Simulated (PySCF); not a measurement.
## Single-point calculation, with input and output: BNH₄

BNH₄ (BH2(NH2)), SMILES [H]B([H])N, computed with RPA/STO-3G, RHF (PySCF 2.14.0).

The geometry comes from this level: GFN2-xTB.

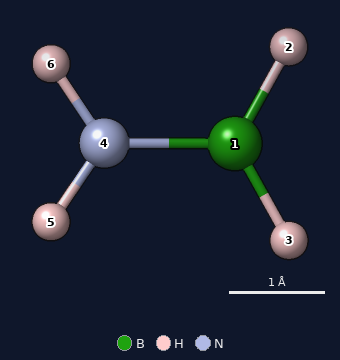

Figure 1. The structure as given in the input (ball-and-stick view, seen on its broad side; atoms are numbered from 1 in the order of the input). Bond lengths as drawn: B–H 1.17 Å, B–N 1.38 Å and H–N 1.01 Å.

**The input (input.py)**
```python
from pyscf import gto, scf
from pyscf.gw.rpa import RPA

mol = gto.M(
    atom=[
    ('B', (0.341950, 0.595150, 0.003650)),
    ('H', (1.330110, 0.674300, 0.627440)),
    ('H', (-0.078600, 1.496820, -0.614110)),
    ('N', (-0.345390, -0.598720, -0.003870)),
    ('H', (-1.199300, -0.750580, -0.515060)),
    ('H', (-0.048780, -1.416960, 0.501960)),
],
    basis='sto-3g',
    max_memory=1860,
    verbose=3,
)

mf = scf.RHF(mol)
mf.conv_tol = 1e-10
mf.kernel()
if not mf.converged:
    mf = mf.newton().run(mf.mo_coeff, mf.mo_occ)

rpa = RPA(mf, frozen=2)
rpa.kernel()
e_exx = mf.e_tot
etot = e_exx + rpa.e_corr
print(f'total energy: {etot:.8f} hartree')
```

Launched with:
```bash
OMP_NUM_THREADS=1 python input.py
```

**Log**
```
converged SCF energy = -80.4653693325465
E(RPA) = -80.5879138328707  E_corr = -0.120112369989322  E_hf = -80.4678014628813
total energy: -80.58548170 hartree
```

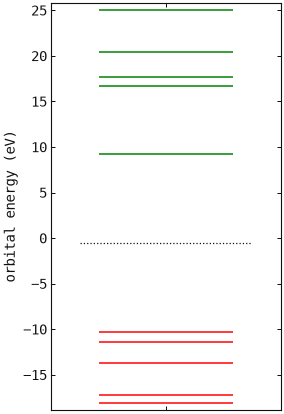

Figure 2. Orbital energies near the frontier (SCF reference); the dotted line parts filled from empty levels, and levels within 0.02 eV of each other stand side by side. Highest filled −10.33 eV, lowest empty 9.20 eV, 19.53 eV apart.

**Key numbers**

| quantity | value |
| --- | --- |
| outcome | converged |
| total energy | −80.585482 hartree |
| SCF energy | −80.465369 hartree |
| correlation energy | −0.120112 hartree |
| basis functions | 14 |
| HOMO of the SCF reference | −10.33 eV |
| LUMO of the SCF reference | 9.20 eV |
| hardware | 1 thread of Arm Neoverse V2, 24 GiB of memory available, shared host |
| wall time | 0.6 s |
| peak memory | 0.12 GiB |
